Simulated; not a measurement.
# Electron bands of 1T-SiS₂ monolayer in an electric field

1T-SiS₂ monolayer; a = 3.279 Å in the plane. Calculated with the r²SCAN functional (a plane-wave cutoff of 500 eV and 18 × 18 × 1 k-points). The field stands at right angles to the layer. Each panel has its zero at its own valence-band top.

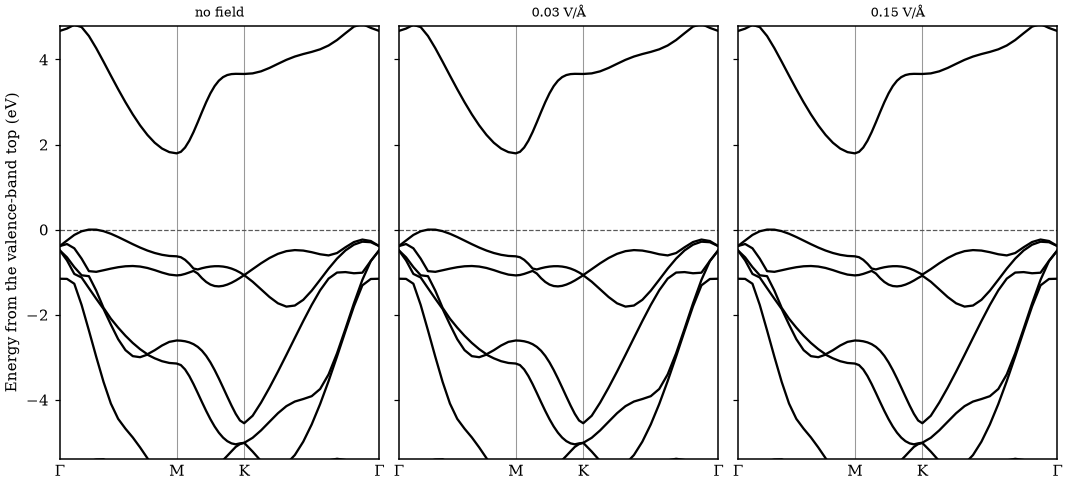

```
   field  gap on the path (eV)  smallest vertical gap (eV)                                     valence top  conduction bottom
no field                  1.79                        2.42  between Γ and M (about 25 % of the way from Γ)                  M
0.03 V/Å                  1.79                        2.42  between Γ and M (about 25 % of the way from Γ)                  M
0.15 V/Å                  1.79                        2.42  between Γ and M (about 25 % of the way from Γ)                  M
```

The gap on this path changes by less than 0.01 eV.

Run times and hardware (r2SCAN-D4, SiS2, 3 atoms, k-mesh 18×18×1, cutoff 500 eV), all on 2 threads of Intel Xeon Platinum 8223CL at 3.00GHz (Skylake/Cascade Lake), shared host:

| run | wall time |
| --- | --- |
| SCF, bands and DOS | 31 s |
| SCF and bands | 18 s |
| SCF and bands (altered settings) | 15 s |
